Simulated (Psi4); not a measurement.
**Energy and gradient calculation, with input and output: SiN2H4 (charge −1) (part 1 of 2)**

System: SiN2H4 (Si(NH2)2), charge −1, multiplicity 2.
Method: TPSS/aug-cc-pVDZ, UKS (Psi4 1.11).

The geometry is that of the parent species in another charge or spin state. The geometry comes from this level: GFN2-xTB.

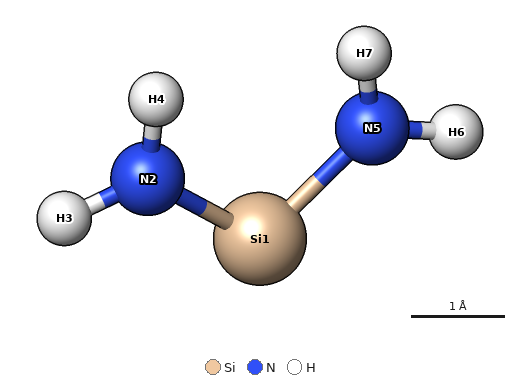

*The structure as given in the input (ball-and-stick view, seen at an oblique angle; atoms are numbered from 1 in the order of the input).*

**Input (calc.py)**
```python
import psi4

psi4.set_memory('1600 MB')
psi4.set_num_threads(1)
psi4.core.set_output_file('h4n2si.out', False)

with open('h4n2si.xyz') as f:
    atoms = ''.join(f.readlines()[2:])
m = psi4.geometry('-1 2\n' + atoms + 'symmetry c1\nno_reorient\nno_com')

psi4.set_options({
    'basis': 'aug-cc-pVDZ',
    'reference': 'uks',
    'puream': True,
    'e_convergence': 1e-09,
    'd_convergence': 1e-08,
    'scf_type': 'pk',
    'dft_radial_points': 99,
    'dft_spherical_points': 590,
    'maxiter': 200,
})

e, wfn = psi4.gradient("tpss", return_wfn=True)
psi4.oeprop(wfn, "QUADRUPOLE", "DIPOLE", "WIBERG_LOWDIN_INDICES", title="TPSS")
print('gradient / Eh bohr^-1')
print(e.np.round(6))
print(f'energy = {wfn.energy():.10f} Eh')
```

**File h4n2si.xyz**
```
7
H4N2Si
Si     0.009630     0.880650    -0.762080
N      1.303790     0.016250    -0.035980
H      2.268610     0.210470    -0.236220
H      1.196400    -0.748430     0.617520
N     -1.302450     0.053850    -0.024690
H     -2.263120     0.292130    -0.197200
H     -1.212860    -0.704930     0.638650
```

Machine: 1 thread of Intel Xeon (Granite Rapids), 16 GiB of memory available, shared host.

Command:
```bash
python calc.py
```

**Output**
```
gradient() will perform analytic gradient computation.

   => Loading Basis Set <=

    Name: AUG-CC-PVDZ
    Role: ORBITAL
    Keyword: BASIS

         ---------------------------------------------------------
                                   SCF
                              UKS Reference
                        1 Threads,   1525 MiB Core
         ---------------------------------------------------------

  ==> Geometry <==

    Molecular point group: c1
    Full point group: C1

    Geometry (in Angstrom), charge = -1, multiplicity = 2:

       Center              X                  Y                   Z               Mass
    ------------   -----------------  -----------------  -----------------  -----------------
         SI           0.009630000000     0.880650000000    -0.762080000000    27.976926534650
         N            1.303790000000     0.016250000000    -0.035980000000    14.003074004430
         H            2.268610000000     0.210470000000    -0.236220000000     1.007825032230
         H            1.196400000000    -0.748430000000     0.617520000000     1.007825032230
         N           -1.302450000000     0.053850000000    -0.024690000000    14.003074004430
         H           -2.263120000000     0.292130000000    -0.197200000000     1.007825032230
         H           -1.212860000000    -0.704930000000     0.638650000000     1.007825032230

  Running in c1 symmetry.

  Rotational constants: A =      0.42049  B =      0.27705  C =      0.16701 [cm^-1]
  Rotational constants: A =  12606.06435  B =   8305.65624  C =   5006.87252 [MHz]
  Nuclear repulsion =  103.309387026185647

  Charge       = -1
  Multiplicity = 2
  Electrons    = 33
  Nalpha       = 17
  Nbeta        = 16

  ==> Algorithm <==

  SCF Algorithm Type is PK.
  DIIS enabled.
  MOM disabled.
  Fractional occupation disabled.
  Guess Type is SAD.
  Energy threshold   = 1.00e-09
  Density threshold  = 1.00e-08
  Integral threshold = 1.00e-12

  ==> Primary Basis <==

  Basis Set: AUG-CC-PVDZ
    Blend: AUG-CC-PVDZ
    Number of shells: 49
    Number of basis functions: 109
    Number of Cartesian functions: 115
    Spherical Harmonics?: true
    Max angular momentum: 2

  ==> DFT Potential <==

   => LibXC <=

    Version 7.1.2

   => Composite Functional: TPSS <=

    TPSS Meta-GGA XC Functional

    Deriv               =              1
    GGA                 =           TRUE
    Meta                =           TRUE

    Exchange Hybrid     =          FALSE
    MP2 Hybrid          =          FALSE

   => Exchange Functionals <=

    1.0000   XC_MGGA_X_TPSS

   => Correlation Functionals <=

    1.0000   XC_MGGA_C_TPSS

   => LibXC Density Thresholds  <==

    XC_MGGA_C_TPSS:  1.00E-15
    XC_MGGA_X_TPSS:  1.00E-15

   => Molecular Quadrature <=

    Radial Scheme          =       TREUTLER
    Pruning Scheme         =           NONE
    Nuclear Scheme         =       TREUTLER

    Blocking Scheme        =         OCTREE
    BS radius alpha        =              1
    Pruning alpha          =              1
    Radial Points          =             99
    Spherical Points       =            590
    Total Points           =         393093
    Total Blocks           =           2840
    Max Points             =            256
    Max Functions          =            109
    Weights Tolerance      =       1.00E-15

  ==> Integral Setup <==

  Using in-core PK algorithm.
   Calculation information:
      Number of atoms:                   7
      Number of AO shells:              49
      Number of primitives:            131
      Number of atomic orbitals:       115
      Number of basis functions:       109

      Integral cutoff                 1.00e-12
      Number of threads:                 1

  Performing in-core PK
  Using 35946020 doubles for integral storage.
  We computed 750210 shell quartets total.
  Whereas there are 750925 unique shell quartets.

  ==> DiskJK: Disk-Based J/K Matrices <==

    J tasked:                  Yes
    K tasked:                   No
    wK tasked:                  No
    Memory [MiB]:             1076
    Schwarz Cutoff:          1E-12

  Cached 2.3% of DFT collocation blocks in 0.067 [GiB].

  Minimum eigenvalue in the overlap matrix is 6.8365402974E-04.
  Reciprocal condition number of the overlap matrix is 7.2541327681E-05.
    Using symmetric orthogonalization.

  ==> Pre-Iterations <==

  SCF Guess: Superposition of Atomic Densities via on-the-fly atomic UHF (no occupation information).

   -------------------------
    Irrep   Nso     Nmo
   -------------------------
     A        109     109
   -------------------------
    Total     109     109
   -------------------------

  ==> Iterations <==

                        Total Energy        Delta E     RMS |[F,P]|

   @UKS iter SAD:  -400.89101667284234   -4.00891e+02   0.00000e+00
   @UKS iter   1:  -400.51654635567860    3.74470e-01   1.26633e-02 ADIIS/DIIS
   @UKS iter   2:  -390.24813583369490    1.02684e+01   2.83042e-02 ADIIS/DIIS
   @UKS iter   3:  -401.34449285279402   -1.10964e+01   3.32224e-03 ADIIS/DIIS
   @UKS iter   4:  -401.32240182745790    2.20910e-02   3.51224e-03 ADIIS/DIIS
   @UKS iter   5:  -401.45388884869067   -1.31487e-01   1.06730e-03 ADIIS/DIIS
   @UKS iter   6:  -401.46215920572337   -8.27036e-03   4.89290e-04 ADIIS/DIIS
   @UKS iter   7:  -401.46457671260708   -2.41751e-03   2.07840e-04 ADIIS/DIIS
   @UKS iter   8:  -401.46496908067843   -3.92368e-04   5.43680e-05 DIIS
   @UKS iter   9:  -401.46491079113764    5.82895e-05   7.94308e-05 DIIS
   @UKS iter  10:  -401.46501924157485   -1.08450e-04   4.72852e-06 DIIS
   @UKS iter  11:  -401.46501960909950   -3.67525e-07   3.26064e-06 DIIS
   @UKS iter  12:  -401.46501976268274   -1.53583e-07   2.08862e-06 DIIS
   @UKS iter  13:  -401.46501988124203   -1.18559e-07   1.95222e-07 DIIS
   @UKS iter  14:  -401.46501988197917   -7.37145e-10   4.79364e-08 DIIS
   @UKS iter  15:  -401.46501988199890   -1.97247e-11   3.49052e-08 DIIS
   @UKS iter  16:  -401.46501988201248   -1.35856e-11   8.51277e-09 DIIS
  Energy and wave function converged.

  ==> Post-Iterations <==

   Electrons on quadrature grid:
      Nalpha   =   17.0001204345 ; deviation = 1.204e-04
      Nbeta    =   16.0000001939 ; deviation = 1.939e-07
      Ntotal   =   33.0001206283 ; deviation = 1.206e-04

   @Spin Contamination Metric:   2.346130193E-04
   @S^2 Expected:                7.500000000E-01
   @S^2 Observed:                7.502346130E-01
   @S   Expected:                5.000000000E-01
   @S   Observed:                5.000000000E-01

    Orbital Energies [Eh]
    ---------------------

    Alpha Occupied:

       1A    -65.566943     2A    -13.975196     3A    -13.975158
       4A     -4.983620     5A     -3.361551     6A     -3.359565
       7A     -3.355033     8A     -0.679192     9A     -0.652155
      10A     -0.351732    11A     -0.334890    12A     -0.311639
      13A     -0.241717    14A     -0.144254    15A     -0.093354
      16A     -0.083218    17A      0.060695

    Alpha Virtual:

      18A      0.067862    19A      0.073341    20A      0.081919
      21A      0.103143    22A      0.113720    23A      0.124762
      24A      0.125399    25A      0.155738    26A      0.173241
      27A      0.198126    28A      0.211994    29A      0.222095
      30A      0.224504    31A      0.227786    32A      0.227979
      33A      0.255733    34A      0.256500    35A      0.297918
      36A      0.305053    37A      0.313302    38A      0.313848
      39A      0.341815    40A      0.348250    41A      0.389811
      42A      0.396149    43A      0.417083    44A      0.431873
      45A      0.436734    46A      0.463233    47A      0.493117
      48A      0.493180    49A      0.508027    50A      0.512304
      51A      0.537970    52A      0.544397    53A      0.558741
      54A      0.581989    55A      0.614960    56A      0.632285
      57A      0.636253    58A      0.651732    59A      0.659110
      60A      0.659560    61A      0.669149    62A      0.689476
      63A      0.728088    64A      0.772044    65A      0.784972
      66A      0.801507    67A      0.833373    68A      0.857065
      69A      0.912450    70A      0.930547    71A      0.935318
      72A      0.969331    73A      1.001471    74A      1.097959
      75A      1.139003    76A      1.168768    77A      1.217141
      78A      1.229378    79A      1.250210    80A      1.324303
      81A      1.392420    82A      1.714763    83A      1.857269
      84A      1.859238    85A      1.902851    86A      1.922279
      87A      1.927151    88A      1.934893    89A      1.950786
      90A      2.060511    91A      2.102675    92A      2.125574
      93A      2.214303    94A      2.216694    95A      2.244190
      96A      2.289535    97A      2.307332    98A      2.375654
      99A      2.396862   100A      2.444396   101A      2.483575
     102A      2.545005   103A      2.561063   104A      2.737711
     105A      2.750805   106A      3.084216   107A      3.095674
     108A      3.298698   109A      3.302770

    Beta Occupied:

       1A    -65.566863     2A    -13.974714     3A    -13.974677
       4A     -4.983537     5A     -3.361515     6A     -3.359521
       7A     -3.354784     8A     -0.678070     9A     -0.650880
      10A     -0.350602    11A     -0.333842    12A     -0.310536
      13A     -0.240761    14A     -0.143590    15A     -0.092493
      16A     -0.081832

    Beta Virtual:

      17A      0.071676    18A      0.073569    19A      0.078950
      20A      0.094171    21A      0.110006    22A      0.116842
      23A      0.127242    24A      0.132299    25A      0.155003
      26A      0.175921    27A      0.185018    28A      0.199025
      29A      0.206094    30A      0.209740    31A      0.213006
      32A      0.225771    33A      0.237175    34A      0.239533
      35A      0.295161    36A      0.299245    37A      0.301630
      38A      0.308355    39A      0.335593    40A      0.336311
      41A      0.379855    42A      0.392672    43A      0.411687
      44A      0.425809    45A      0.432437    46A      0.452865
      47A      0.485832    48A      0.486478    49A      0.496739
      50A      0.502955    51A      0.529662    52A      0.535579
      53A      0.547484    54A      0.560634    55A      0.601868
      56A      0.615276    57A      0.625662    58A      0.633965
      59A      0.644889    60A      0.654896    61A      0.657310
      62A      0.677178    63A      0.720660    64A      0.759397
      65A      0.764133    66A      0.792547    67A      0.824192
      68A      0.853060    69A      0.905226    70A      0.929816
      71A      0.930396    72A      0.965248    73A      0.997741
      74A      1.096185    75A      1.129908    76A      1.163026
      77A      1.210993    78A      1.225789    79A      1.243384
      80A      1.318789    81A      1.390406    82A      1.716366
      83A      1.858501    84A      1.860253    85A      1.900745
      86A      1.920928    87A      1.928734    88A      1.933749
      89A      1.948956    90A      2.057039    91A      2.098844
      92A      2.123926    93A      2.212107    94A      2.213227
      95A      2.242545    96A      2.288635    97A      2.307251
      98A      2.374517    99A      2.395614   100A      2.445143
     101A      2.483566   102A      2.544461   103A      2.560200
     104A      2.738323   105A      2.751137   106A      3.084789
     107A      3.096311   108A      3.299649   109A      3.304655

    Final Occupation by Irrep:
              A
    DOCC [    16 ]
    SOCC [     1 ]
    NA   [    17 ]
    NB   [    16 ]

  @UKS Final Energy:  -401.46501988201248

   => Energetics <=
```

The Psi4 run behind this (7 atoms in its input) needed 87 s of wall time on one thread of Intel Xeon 6975P-C (Granite Rapids). The machine was shared with other jobs, which can slow a run.
